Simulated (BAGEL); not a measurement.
# RI-MP2/cc-pVDZ (density fitting with qzvpp-jkfit) run of SiH2BrClO (SMILES O[SiH](Cl)Br)

Aim: the energy change on altering one bond length of SiH2BrClO at RI-MP2/cc-pVDZ (density fitting with qzvpp-jkfit), from 2 runs. 

The calculation is run with BAGEL 1.2.2.

33 further runs of the same task are left out: 3 that didn't finish, 30 set aside as unsound or not needed.

## 1. The structure to begin with

The species is SiH2BrClO (6 atoms), meant as a singlet with charge 0. As SMILES, `O[SiH](Cl)Br`. Geometry: relaxed at PBE0-D4/def2-TZVP. This is one conformer, not always the lowest.

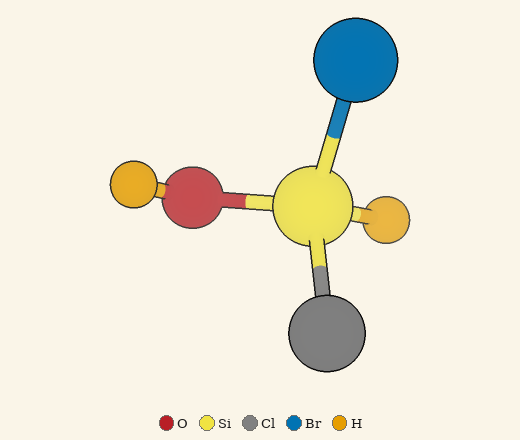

The structure, seen from a chosen angle (oxygen red, silicon yellow, chlorine grey, bromine blue, hydrogen amber).

## 2. The energy at RI-MP2/cc-pVDZ (density fitting with qzvpp-jkfit)

mp2.json

```json
{ "bagel": [

{
  "title": "molecule",
  "basis": "cc-pvdz.json",
  "df_basis": "qzvpp-jkfit",
  "angstrom": true,
  "geometry": [
    { "atom": "O", "xyz": [    0.744800,    1.104600,   -0.213800 ] },
    { "atom": "Si", "xyz": [    0.036200,   -0.276800,    0.254900 ] },
    { "atom": "Cl", "xyz": [    0.318200,   -1.760100,   -1.119300 ] },
    { "atom": "Br", "xyz": [   -2.141300,   -0.005500,    0.511700 ] },
    { "atom": "H", "xyz": [    0.440300,    1.539800,   -1.012700 ] },
    { "atom": "H", "xyz": [    0.643900,   -0.666000,    1.533000 ] }
  ]
},
{
  "title": "hf"
},
{
  "title": "mp2",
  "ncore": 20
}

]}
```

The basis set cc-pVDZ is read from a file made from the Basis Set Exchange's data (not shown).

Started as:

```
BAGEL_NUM_THREADS=1 BAGEL mp2.json > mp2.out
```

Output:

```text
* using 1 threads per process

  ===============================================================
  ===============================================================

  *** Geometry ***

  { "atom" : "O", "xyz" : [      1.407468,      2.087391,     -0.404023 ] },
  { "atom" : "Si", "xyz" : [      0.068408,     -0.523076,      0.481691 ] },
  { "atom" : "Cl", "xyz" : [      0.601311,     -3.326107,     -2.115170 ] },
  { "atom" : "Br", "xyz" : [     -4.046471,     -0.010393,      0.966973 ] },
  { "atom" : "H", "xyz" : [      0.832046,      2.909800,     -1.913726 ] },
  { "atom" : "H", "xyz" : [      1.216795,     -1.258558,      2.896950 ] },

  Number of auxiliary basis functions:      635

  Since a DF basis is specified, we compute 2- and 3-index integrals:
    o Being stored without compression. Storage requirement is 0.038 GB

  Number of basis functions:       87
  Number of electrons      :       76

    * METHOD: MOLECULE                             0.47

  *** RHF ***

  === Nuclear Repulsion ===
   409.7043590337

      * DIIS with orbital gradients will be used.

  === RHF iteration (cc-pvdz.json) ===
      0      -3396.82721850          0.01295080           0.16
      1      -3396.93286631          0.00928984           0.16
      2      -3396.99654532          0.00092566           0.16
      3      -3396.99761676          0.00018803           0.16
      4      -3396.99768081          0.00005804           0.16
      5      -3396.99768562          0.00001509           0.16
      6      -3396.99768601          0.00000604           0.16
      7      -3396.99768605          0.00000135           0.16
      8      -3396.99768605          0.00000050           0.16
      9      -3396.99768605          0.00000013           0.16
     10      -3396.99768605          0.00000004           0.16
     11      -3396.99768605          0.00000001           0.17
     12      -3396.99768605          0.00000000           0.17
    * SCF iteration converged.

    * Permanent dipole moment:
           (   -0.120029,    -0.384436,     0.179272) a.u.

    * METHOD: HF                                   2.42

  *** RHF ***

  === Nuclear Repulsion ===
   409.7043590337

      * DIIS with orbital gradients will be used.

  === RHF iteration (cc-pvdz.json) ===
      0      -3396.99768605          0.00000000           0.16
    * SCF iteration converged.

    * Permanent dipole moment:
           (   -0.120029,    -0.384436,     0.179272) a.u.

  === DF-MP2 calculation ===

    * freezing 20 orbitals
    * 3-index integral transformation done
    * assembly done

      MP2 correlation energy:   -0.5415727785      0.07

      MP2 total energy:       -3397.5392588335

    * METHOD: MP2                                  0.40

  ===============================================================
```

Wall time 3.6 s (1 thread of Arm Neoverse V1, shared host); peak memory 0.17 GiB.

## 3. The distorted shape, same level

calc.json

```json
{ "bagel" : [

{
  "title" : "molecule",
  "basis" : "cc-pvdz.json",
  "df_basis" : "qzvpp-jkfit",
  "angstrom" : true,
  "geometry" : [
    { "atom" : "O", "xyz" : [       0.897040,       0.887014,       0.185624 ] },
    { "atom" : "Si", "xyz" : [       0.188440,      -0.494386,       0.654324 ] },
    { "atom" : "Cl", "xyz" : [       0.470440,      -1.977686,      -0.719876 ] },
    { "atom" : "Br", "xyz" : [      -1.989060,      -0.223086,       0.911124 ] },
    { "atom" : "H", "xyz" : [       0.440300,       1.539800,      -1.012700 ] },
    { "atom" : "H", "xyz" : [       0.796140,      -0.883586,       1.932424 ] }
  ]
},

{ "title" : "hf", "charge" : 0 },

{ "title" : "mp2", "charge" : 0, "ncore" : 20 }

]}
```

The basis set cc-pVDZ is read from a file made from the Basis Set Exchange's data (not shown).

Started as:

```
BAGEL_NUM_THREADS=1 BAGEL calc.json > calc.out
```

Output:

```text
* using 1 threads per process

  ===============================================================
  ===============================================================

  *** Geometry ***

  { "atom" : "O", "xyz" : [      1.695160,      1.676214,      0.350779 ] },
  { "atom" : "Si", "xyz" : [      0.356100,     -0.934254,      1.236493 ] },
  { "atom" : "Cl", "xyz" : [      0.889003,     -3.737285,     -1.360368 ] },
  { "atom" : "Br", "xyz" : [     -3.758779,     -0.421571,      1.721775 ] },
  { "atom" : "H", "xyz" : [      0.832046,      2.909800,     -1.913726 ] },
  { "atom" : "H", "xyz" : [      1.504487,     -1.669736,      3.651752 ] },

  Number of auxiliary basis functions:      635

  Since a DF basis is specified, we compute 2- and 3-index integrals:
    o Being stored without compression. Storage requirement is 0.038 GB

  Number of basis functions:       87
  Number of electrons      :       76

    * METHOD: MOLECULE                             0.46

  *** RHF ***

  === Nuclear Repulsion ===
   407.2582830933

      * DIIS with orbital gradients will be used.

  === RHF iteration (cc-pvdz.json) ===
      0      -3396.67783582          0.01416128           0.17
      1      -3396.76303727          0.01258240           0.16
      2      -3396.88944634          0.00116402           0.16
      3      -3396.89156905          0.00036443           0.16
      4      -3396.89181836          0.00014149           0.16
      5      -3396.89185134          0.00004676           0.17
      6      -3396.89185530          0.00001714           0.17
      7      -3396.89185591          0.00000624           0.17
      8      -3396.89185600          0.00000307           0.16
      9      -3396.89185602          0.00000165           0.17
     10      -3396.89185603          0.00000035           0.17
     11      -3396.89185603          0.00000014           0.17
     12      -3396.89185603          0.00000005           0.16
     13      -3396.89185603          0.00000002           0.16
     14      -3396.89185603          0.00000001           0.16
    * SCF iteration converged.

    * Permanent dipole moment:
           (   -0.077197,    -0.566826,     0.420017) a.u.

    * METHOD: HF                                   2.82

  *** RHF ***

  === Nuclear Repulsion ===
   407.2582830933

      * DIIS with orbital gradients will be used.

  === RHF iteration (cc-pvdz.json) ===
      0      -3396.89185603          0.00000001           0.17
    * SCF iteration converged.

    * Permanent dipole moment:
           (   -0.077197,    -0.566826,     0.420018) a.u.

  === DF-MP2 calculation ===

    * freezing 20 orbitals
    * 3-index integral transformation done
    * assembly done

      MP2 correlation energy:   -0.5599137518      0.07

      MP2 total energy:       -3397.4517697802

    * METHOD: MP2                                  0.43

  ===============================================================
```

It took 3.9 s on 1 thread of Arm Neoverse V1, shared host; peak memory 0.17 GiB.

## 4. Outcome

At RI-MP2/cc-pVDZ (density fitting with qzvpp-jkfit), 20 core orbitals frozen:

```
                                                         quantity           value
                                        first shape: total energy  -3397.53926 Eh
        first shape: correlation energy (20 core orbitals frozen)      -541.6 mEh
                                    distorted shape: total energy  -3397.45177 Eh
    distorted shape: correlation energy (20 core orbitals frozen)      -559.9 mEh
energy change with the O1–H5 bond stretched from 0.959 to 1.439 Å        2.381 eV
```

One bond (distorted shape) is far stretched, which a spin-restricted single reference describes badly; perturbation theory on it can break down and give far too much correlation. With the O1–H5 bond stretched from 0.959 to 1.439 Å the energy rises by 2.38 eV (55 kcal/mol). The first shape isn't relaxed at this level, so the change isn't measured from a minimum. A restricted reference can't describe the breaking bond well at this length.
